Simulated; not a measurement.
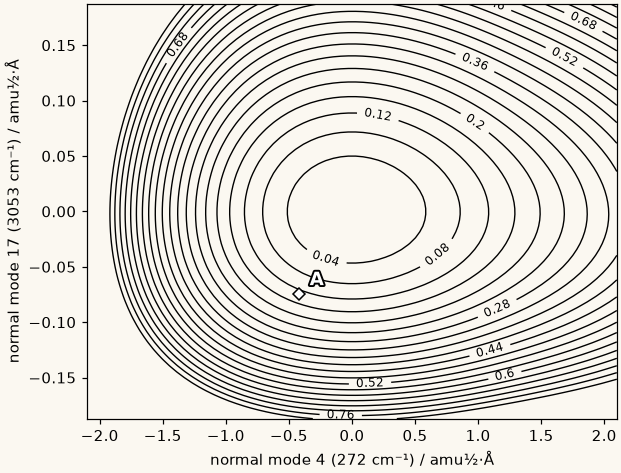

CH₅MgSi, SMILES [CH2+][Mg][SiH3], charge +1. 
- Coordinates scanned: (1) normal mode 4 (272 cm⁻¹); (2) normal mode 17 (3053 cm⁻¹).
- Nothing is relaxed (straight displacements along the two mass-weighted modes).
- The scan uses an 11 × 11 grid.
- Energies: eV, counted from the lowest grid point.
- Computed with RKS B3LYP-D4/def2-TZVP.

The picture shows contour lines labelled in eV (none above 0.8), the point A. Between grid points the surface is interpolated.

### Which way does the force act at A, and how strong is it?

A, at normal mode 4 (272 cm⁻¹) = −0.42 amu½·Å, normal mode 17 (3053 cm⁻¹) = −0.075 amu½·Å, is not a stationary point. The computed force is 0.13 eV for each amu½·Å towards larger values of normal mode 4 (272 cm⁻¹) and 3 eV for each amu½·Å towards larger values of normal mode 17 (3053 cm⁻¹).

The run behind this (8 atoms in its input) needed 21 min of wall time on one thread of Arm Neoverse N1. The host was shared with other jobs. The program was a development build.
